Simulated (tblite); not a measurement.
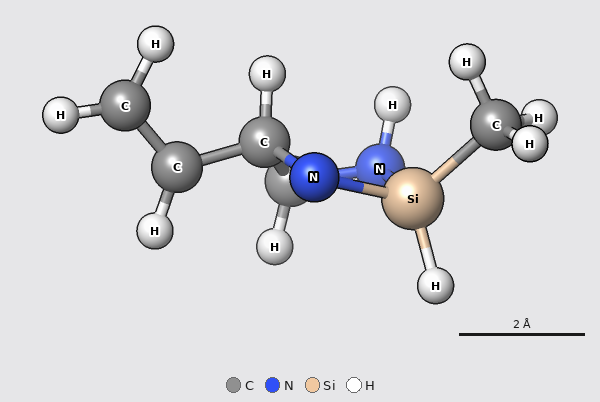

Fig. 1: The starting structure (ball-and-stick view, seen at a tilt).

## Run report: C5H11N2Si, geometry relaxation (part 1 of 2)

The run: geometry relaxation of C5H11N2Si, multiplicity 2. Method and program: GFN2-xTB geometry optimisation, gas phase (tblite 0.8.0).

It belongs to a series of runs on one base structure; here: H removed from N.

Input file
```
{"job": {"kind": "relax", "xc": "GFN2-xTB", "basis": "xTB"}, "charge": 0, "multiplicity": 2}
C      3.013900     1.087900    -0.220800
C      2.171800     0.112500    -0.621900
C      0.821800     0.127300    -0.008300
C      0.486600    -1.264200     0.415400
N     -0.918100    -1.298400     0.802500
Si    -1.604400    -0.393700    -0.605000
C     -2.918900     0.729400     0.061400
N     -0.093700     0.513400    -1.055500
H      2.565500     1.788500     0.503900
H      4.011800     1.183400    -0.576300
H      2.486600    -0.655900    -1.326500
H      0.829500     0.815800     0.840000
H      0.695700    -2.007600    -0.340900
H      1.051700    -1.541200     1.345400
H     -1.056800    -0.719500     1.669000
H     -2.041700    -1.279800    -1.659400
H     -3.528400     0.123800     0.793200
H     -2.426600     1.502400     0.690300
H     -3.556100     1.185100    -0.713900
```

The first line tells a small driver script what to run in tblite; the rest is the geometry in Å.

Hardware: 1 CPU thread, shared host.

Launch command:
```bash
OMP_NUM_THREADS=1 python <driver script> task.json out
```

What the program printed
```
step      E/eV     max force
  0    -647.04382    3.428
  1    -647.46072    2.374
  2    -647.59422    1.235
  3    -647.66120    0.709
  4    -647.72027    0.478
  5    -647.74888    0.465
  6    -647.78301    0.387
  7    -647.80788    0.361
  8    -647.83575    0.385
  9    -647.85576    0.262
 10    -647.87098    0.266
 11    -647.88279    0.233
 12    -647.89129    0.213
 13    -647.89722    0.159
 14    -647.90238    0.147
 15    -647.90727    0.154
 16    -647.91219    0.219
 17    -647.91687    0.184
 18    -647.92099    0.147
 19    -647.92512    0.153
 20    -647.92996    0.215
 21    -647.93564    0.220
 22    -647.94200    0.177
 23    -647.94871    0.200
 24    -647.95521    0.161
 25    -647.96050    0.188
 26    -647.96368    0.115
 27    -647.96518    0.178
 28    -647.96651    0.185
 29    -647.96812    0.109
 30    -647.97156    0.123
 31    -647.97324    0.157
 32    -647.97640    0.154
 33    -647.97911    0.118
 34    -647.98189    0.090
 35    -647.98385    0.102
 36    -647.98560    0.100
 37    -647.98751    0.104
 38    -647.98917    0.107
 39    -647.99025    0.116
 40    -647.99116    0.085
 41    -647.99207    0.079
 42    -647.99424    0.095
 43    -647.99549    0.078
 44    -647.99691    0.100
 45    -647.99798    0.103
 46    -647.99924    0.080
 47    -648.00053    0.084
 48    -648.00163    0.075
 49    -648.00247    0.069
 50    -648.00329    0.084
 51    -648.00416    0.078
 52    -648.00496    0.058
 53    -648.00561    0.054
 54    -648.00617    0.050
 55    -648.00673    0.083
 56    -648.00718    0.073
 57    -648.00777    0.058
 58    -648.00838    0.043
 59    -648.00890    0.048
 60    -648.00973    0.082
 61    -648.01073    0.108
 62    -648.01180    0.083
 63    -648.01275    0.069
 64    -648.01357    0.064
 65    -648.01388    0.095
 66    -648.01487    0.089
 67    -648.01552    0.059
 68    -648.01644    0.062
 69    -648.01697    0.108
 70    -648.01787    0.154
 71    -648.01927    0.156
 72    -648.02033    0.085
 73    -648.02125    0.061
 74    -648.02215    0.061
 75    -648.02318    0.070
 76    -648.02417    0.085
 77    -648.02439    0.252
 78    -648.02603    0.089
 79    -648.02712    0.083
 80    -648.03040    0.108
 81    -648.03218    0.129
 82    -648.03451    0.162
 83    -648.03621    0.122
 84    -648.03790    0.154
 85    -648.03884    0.090
 86    -648.04008    0.114
 87    -648.04096    0.139
 88    -648.04186    0.123
 89    -648.04258    0.110
 90    -648.04362    0.079
 91    -648.04460    0.073
 92    -648.04567    0.070
 93    -648.04684    0.072
 94    -648.04811    0.098
 95    -648.04897    0.136
 96    -648.04987    0.059
 97    -648.05040    0.049
 98    -648.05083    0.040
 99    -648.05130    0.040
100    -648.05165    0.033
101    -648.05181    0.022
102    -648.05190    0.028
103    -648.05200    0.038
104    -648.05212    0.037
105    -648.05222    0.022
106    -648.05227    0.016
107    -648.05230    0.015
108    -648.05235    0.016
109    -648.05243    0.019
110    -648.05254    0.027
111    -648.05265    0.028
112    -648.05273    0.028
113    -648.05284    0.026
114    -648.05300    0.029
115    -648.05320    0.034
116    -648.05336    0.027
117    -648.05346    0.023
118    -648.05355    0.022
119    -648.05365    0.024
120    -648.05374    0.018
121    -648.05380    0.013
122    -648.05383    0.014
123    -648.05387    0.020
124    -648.05394    0.024
125    -648.05403    0.026
126    -648.05415    0.022
127    -648.05425    0.016
128    -648.05433    0.015
129    -648.05439    0.014
130    -648.05442    0.013
131    -648.05445    0.012
132    -648.05448    0.011
133    -648.05451    0.011
134    -648.05453    0.013
135    -648.05456    0.010
```

Trajectory as extended XYZ (Å, eV, eV/Å), 12 of the 136 frames kept, from step=0 to step=135
```
19
Properties=species:S:1:pos:R:3:forces:R:3 step=0 energy=-647.04382
C     3.0139    1.0879   -0.2208   -1.5600  -0.8490  -0.0190
C     2.1718    0.1125   -0.6219    2.0360   1.6150   0.5810
C     0.8218    0.1273   -0.0083    0.3700   0.0860  -2.4430
C     0.4866   -1.2642    0.4154   -0.5730  -1.2240   3.1500
N    -0.9181   -1.2984    0.8025   -0.3600   1.1940  -0.6470
Si   -1.6044   -0.3937   -0.6050    1.8100   0.4750  -0.3290
C    -2.9189    0.7294    0.0614   -0.9260   0.3780   1.3570
N    -0.0937    0.5134   -1.0555   -1.5670  -1.1950   1.6710
H     2.5655    1.7885    0.5039    0.9530  -0.1680  -0.5350
H     4.0118    1.1834   -0.5763    0.3090   0.2230  -0.0050
H     2.4866   -0.6559   -1.3265   -0.4200   0.2810   0.2040
H     0.8295    0.8158    0.8400   -0.3730   0.0030  -0.0370
H     0.6957   -2.0076   -0.3409   -0.1820   0.0600  -0.2700
H     1.0517   -1.5412    1.3454    0.0640   0.0760  -0.7080
H    -1.0568   -0.7195    1.6690    0.2530  -0.9500  -0.9650
H    -2.0417   -1.2798   -1.6594    0.0640  -0.2690  -0.0870
H    -3.5284    0.1238    0.7932    0.2670   0.7270  -0.9820
H    -2.4266    1.5024    0.6903   -0.5550  -0.1850  -0.6270
H    -3.5561    1.1851   -0.7139    0.3910  -0.2780   0.6910
19
Properties=species:S:1:pos:R:3:forces:R:3 step=12 energy=-647.89129
C     3.0962    1.1281   -0.2350    0.0350   0.0440   0.0590
C     2.2553    0.1908   -0.6312   -0.1660  -0.0650  -0.0380
C     0.8584    0.0873   -0.1071   -0.0590  -0.1930   0.0690
C     0.4652   -1.3309    0.5021    0.0880   0.1070   0.1270
N    -0.9348   -1.2868    0.7510   -0.0470   0.0340  -0.0500
Si   -1.6066   -0.3449   -0.5900    0.0240   0.0460  -0.0550
C    -2.9758    0.7602    0.1054   -0.0880   0.0420   0.0590
N    -0.1406    0.4409   -1.0212    0.0300   0.0070   0.0160
H     2.8011    1.8786    0.4805   -0.0250  -0.0110   0.0490
H     4.1067    1.2144   -0.5905    0.0390  -0.0870  -0.1320
H     2.5268   -0.5542   -1.3679    0.0210   0.0790   0.0150
H     0.7601    0.7693    0.7575    0.0870  -0.0500  -0.0370
H     0.6518   -2.0870   -0.2661    0.0290   0.1550  -0.0170
H     1.0556   -1.5713    1.3855    0.0080   0.0560   0.0610
H    -1.1651   -0.9317    1.6699    0.1050  -0.1740  -0.0010
H    -1.9914   -1.3169   -1.6153   -0.0540   0.0530   0.0370
H    -3.6297    0.1944    0.7613   -0.0290  -0.0290  -0.0560
H    -2.5610    1.5807    0.6847   -0.0030   0.0190  -0.0340
H    -3.5820    1.1882   -0.6811    0.0060  -0.0300  -0.0700
19
Properties=species:S:1:pos:R:3:forces:R:3 step=25 energy=-647.96050
C     3.1426    1.0941   -0.2676   -0.0330  -0.0260  -0.0540
C     2.2449    0.2024   -0.6561    0.1120   0.0560   0.0780
C     0.8745    0.1012   -0.0588    0.0750   0.1670  -0.0440
C     0.5115   -1.2913    0.5611   -0.0320  -0.0660  -0.0130
N    -0.9041   -1.3083    0.7395    0.0270  -0.0720  -0.0140
Si   -1.6055   -0.3103   -0.5289   -0.0770   0.0460   0.0150
C    -3.0303    0.7828    0.0699   -0.0470   0.0150  -0.0240
N    -0.1438    0.4794   -0.9438    0.0200   0.0260   0.0030
H     2.9347    1.8089    0.5148   -0.0120  -0.0470  -0.0410
H     4.1187    1.1729   -0.7215   -0.0790  -0.0760   0.0200
H     2.4759   -0.5022   -1.4443   -0.1060   0.0540  -0.0090
H     0.8285    0.8058    0.7894    0.0400  -0.0050   0.0220
H     0.7893   -2.0293   -0.1989   -0.0430  -0.0400   0.0290
H     1.0647   -1.5010    1.4732    0.0310   0.0320   0.1010
H    -1.2131   -1.2776    1.6975    0.0270   0.0080  -0.0710
H    -2.0896   -1.2185   -1.5713    0.0780  -0.0400  -0.0470
H    -3.7184    0.2036    0.6723   -0.0490  -0.0260   0.0660
H    -2.7052    1.6404    0.6467    0.0500  -0.0010   0.0470
H    -3.5851    1.1562   -0.7808    0.0180  -0.0060  -0.0640
19
Properties=species:S:1:pos:R:3:forces:R:3 step=37 energy=-647.98751
C     3.1694    1.0402   -0.3143    0.0340   0.0350  -0.0040
C     2.2004    0.2272   -0.6881   -0.0230  -0.0440   0.0090
C     0.8753    0.1501    0.0004   -0.0640   0.0020   0.0050
C     0.5413   -1.2547    0.6161    0.0400   0.0510   0.0390
N    -0.8800   -1.3444    0.7153    0.0390   0.0190  -0.0680
Si   -1.6078   -0.2956   -0.4892    0.0040  -0.0150  -0.0150
C    -3.0761    0.7749    0.0488   -0.0240   0.0070  -0.0060
N    -0.1710    0.5715   -0.8243   -0.0630  -0.0030  -0.0160
H     3.0476    1.7193    0.5122    0.0260  -0.0020   0.0710
H     4.1172    1.0759   -0.8183    0.0670   0.0050  -0.0800
H     2.3097   -0.4255   -1.5411    0.0100  -0.0200  -0.0280
H     0.9052    0.8392    0.8600   -0.0110   0.0370   0.0210
H     0.9179   -2.0014   -0.0939   -0.0760   0.0030   0.0080
H     1.0480   -1.3989    1.5708   -0.0170  -0.0290   0.0350
H    -1.2386   -1.4948    1.6401   -0.0280   0.0070   0.0380
H    -2.0081   -1.1683   -1.6018    0.0270   0.0070  -0.0140
H    -3.8129    0.2189    0.6178    0.0580  -0.0640   0.0060
H    -2.7809    1.6424    0.6292    0.0290  -0.0270   0.0210
H    -3.5663    1.1333   -0.8473   -0.0270   0.0320  -0.0240
19
Properties=species:S:1:pos:R:3:forces:R:3 step=49 energy=-648.00247
C     3.1970    0.9964   -0.3470    0.0160  -0.0110   0.0180
C     2.1684    0.2424   -0.6884    0.0210   0.0360  -0.0550
C     0.8656    0.1912    0.0505    0.0460   0.0120  -0.0150
C     0.5318   -1.2123    0.6656    0.0060   0.0300  -0.0070
N    -0.8912   -1.3327    0.7089    0.0100   0.0380   0.0120
Si   -1.5953   -0.2941   -0.5152   -0.0160   0.0120   0.0200
C    -3.0846    0.7394    0.0305   -0.0200  -0.0040   0.0030
N    -0.1796    0.6278   -0.7692    0.0190  -0.0220   0.0130
H     3.1751    1.6247    0.5282    0.0010   0.0070   0.0170
H     4.1070    1.0205   -0.9228   -0.0120  -0.0270  -0.0040
H     2.1933   -0.3625   -1.5827    0.0160  -0.0260  -0.0250
H     0.9337    0.8982    0.8940   -0.0310  -0.0390   0.0250
H     0.9369   -1.9601   -0.0288    0.0020   0.0170   0.0430
H     1.0039   -1.3466    1.6403   -0.0250  -0.0150  -0.0060
H    -1.2864   -1.5357    1.6105    0.0080   0.0360  -0.0540
H    -1.9092   -1.1490   -1.6678   -0.0260   0.0090  -0.0020
H    -3.8059    0.1457    0.5795    0.0040  -0.0270   0.0170
H    -2.7838    1.5786    0.6490   -0.0370  -0.0140   0.0230
H    -3.5865    1.1375   -0.8426    0.0180  -0.0130  -0.0210
19
Properties=species:S:1:pos:R:3:forces:R:3 step=61 energy=-648.01073
C     3.2410    0.9321   -0.3863    0.0020  -0.0310   0.0500
C     2.1513    0.2604   -0.7106    0.0470   0.0460  -0.0240
C     0.8814    0.2343    0.0888   -0.0070   0.0050  -0.0280
C     0.5444   -1.1573    0.7184   -0.0290  -0.0430  -0.0040
N    -0.8754   -1.2914    0.6952   -0.0710  -0.0180   0.0800
Si   -1.5795   -0.2521   -0.5170   -0.0370   0.0210  -0.0010
C    -3.1248    0.6999    0.0205   -0.0160   0.0070   0.0090
N    -0.1725    0.6958   -0.7066   -0.0190   0.0020  -0.0200
H     3.3060    1.5023    0.5268    0.0110   0.0030  -0.0230
H     4.1187    0.9300   -1.0124   -0.0360  -0.0040   0.0290
H     2.0933   -0.2864   -1.6407    0.0020  -0.0340   0.0050
H     0.9827    0.9341    0.9343    0.0480   0.0240  -0.0400
H     0.9981   -1.9283    0.0817    0.0360   0.0220  -0.0140
H     0.9572   -1.2572    1.7238    0.0200   0.0060   0.0140
H    -1.3093   -1.6197    1.5391    0.0230   0.0010  -0.0430
H    -1.8843   -1.0732   -1.7009    0.0300   0.0170   0.0100
H    -3.8412    0.0532    0.5157    0.0230  -0.0100  -0.0180
H    -2.8940    1.5261    0.6850   -0.0110  -0.0220  -0.0030
H    -3.6027    1.1066   -0.8624   -0.0170   0.0100   0.0190
```

Timing: the GFN2-xTB geometry optimisation behind this (19 atoms in its input) took 1.2 s of wall time on one thread of Arm Neoverse V1, with a peak memory of 0.18 GiB. The machine was shared with other jobs, which can slow a run.
